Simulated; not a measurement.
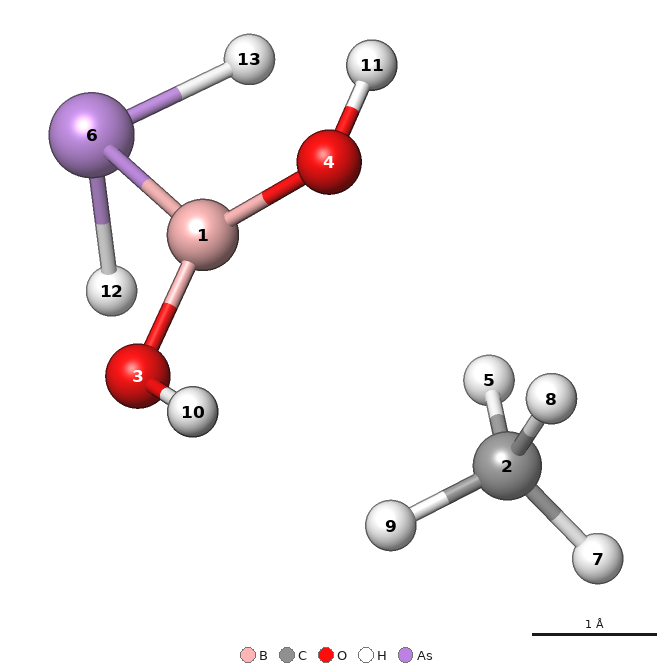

Atoms carry their numbers in the input. The computed structure is the end point of a PBE0-D4/def2-TZVP optimisation. No frequency run is at hand to confirm it as a minimum.

Q: What is the geometry at C2?

A: C2 has 4 neighbours (H5 at 1.09, H7 at 1.09, H8 at 1.09, H9 at 1.09 Å); the arrangement is tetrahedral.

Q: How are the neighbours of atom 1 arranged?

A: B1 has 3 neighbours (O3 at 1.36, O4 at 1.36, As6 at 2.06 Å); the arrangement is trigonal planar.

Q: How are the neighbours of atom 6 arranged?

A: As6 has 3 neighbours (B1 at 2.06, H12 at 1.52, H13 at 1.52 Å); the arrangement is trigonal pyramidal.

Q: What is the geometry at O3?

A: O3 has 2 neighbours (B1 at 1.36, H10 at 0.96 Å); the arrangement is bent.

The PBE0-D4/def2-TZVP run behind this (13 atoms in its input) took 2.2 min (wall time) on 8 threads of Arm Neoverse V1. The host was shared with other jobs. The program was a development build.
